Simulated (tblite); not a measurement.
**Relaxed scan of C$_{6}$H$_{10}$OSn**

The run: relaxed scan of C$_{6}$H$_{10}$OSn. Method and program: GFN2-xTB relaxed scan under a harmonic restraint, gas phase (tblite 0.8.0).

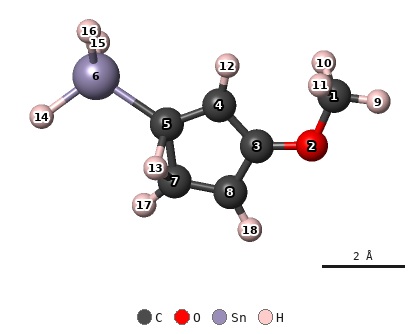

**Figure 1.** The structure as given in the input (ball-and-stick view, seen at a tilt; atoms are numbered from 1 in the order of the input). Sticks mark near contacts. Bond lengths as drawn: C–C 1.39 to 1.50 Å, C–H 1.07 to 1.29 Å, C–O 1.36 to 1.40 Å, C–Sn 2.11 Å and H–Sn 1.66 Å.

### Input
```
{"job": {"xc": "GFN2-xTB", "basis": "xTB", "coordinate": [["d", [12, 4], 1], ["d", [12, 6], -1]], "kind": "drive"}, "charge": 0, "multiplicity": 1}
C      2.951516     0.985089    -0.218250
O      2.500494    -0.342253    -0.131637
C      1.152152    -0.511422    -0.030714
C      0.165262     0.457357     0.087801
C     -1.086154    -0.174975     0.189085
Sn    -2.978334     0.724294    -0.077198
C     -0.803858    -1.641853     0.121173
C      0.571107    -1.782496    -0.026329
H      4.024957     0.928901    -0.388168
H      2.478373     1.512830    -1.052490
H      2.756287     1.536066     0.708516
H      0.302827     1.521409     0.128462
H     -1.102795    -0.984103     1.195198
H     -4.153835    -0.292507     0.503494
H     -3.293650     1.035591    -1.672525
H     -3.079983     2.154701     0.754706
H     -1.548145    -2.407408    -0.012058
H      1.110347    -2.707857    -0.095364
```

The first line tells a small driver script what to run in tblite; the rest is the geometry in Å.

Machine: 1 CPU thread, shared host.

Command:
```bash
OMP_NUM_THREADS=1 python <driver script> task.json out
```

### What the program printed
```
point  coordinate     E/eV
  0      0.178     -652.96928
  1      0.349     -653.18975
  2      0.496     -653.44209
  3      0.628     -653.67451
  4      0.750     -653.86320
  5      0.865     -653.99901
  6      0.977     -654.07703
  7      1.083     -654.09120
```

### Results in brief

```tsv
quantity	value
outcome	converged
wall time	1.2 s
peak memory	0.19 GiB
```

Hardware used: one thread of Arm Neoverse V2. The machine was shared with other jobs.
